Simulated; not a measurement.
# Which axis? Three views of SnSe₂

SnSe₂, tetragonal, space group P4₂/mnm (No. 136); a = 6.478 Å and c = 3.976 Å. This is the relaxed structure, by r²SCAN.

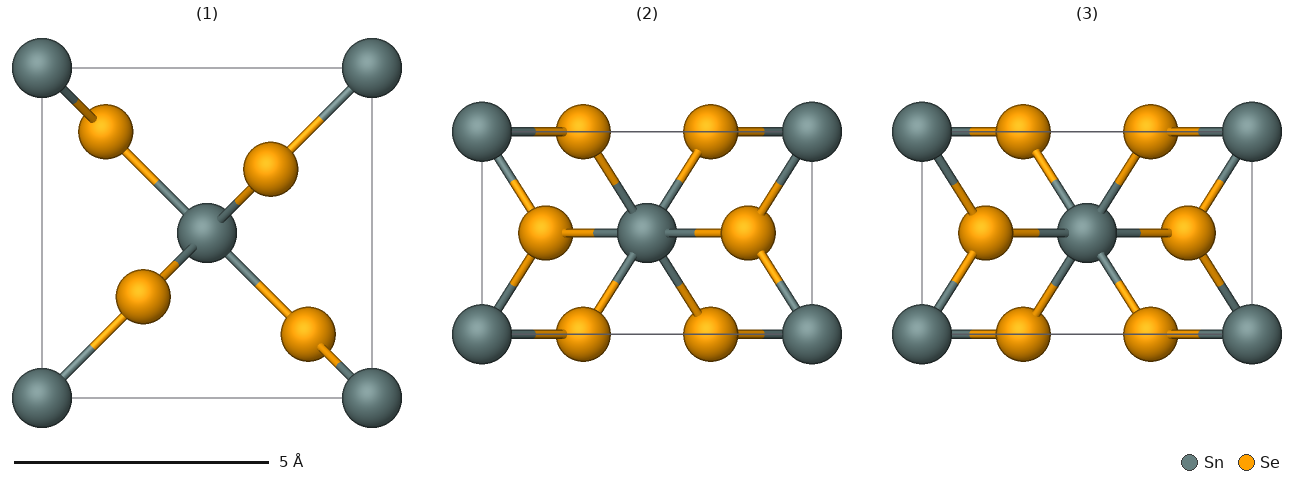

## Exercises

1. Which panel looks down c?

## Answers

1. Panel (1). Down c the outline of a tetragonal cell is a square, 6.48 Å on a side. The other two show rectangles of 6.48 by 3.98 Å.

Atoms that lie behind one another merge in such a view: the 15 balls drawn show at 11 places down a, 11 places down b and 9 places down c.

This arrangement was built for the calculation; it isn't taken from a measured crystal.

Cost of the run (cell relaxation, r2SCAN, SnSe2, 6 atoms, k-mesh 6×6×10, cutoff 500 eV): 15 s of wall time on 8 threads of Arm Neoverse V2, shared host.
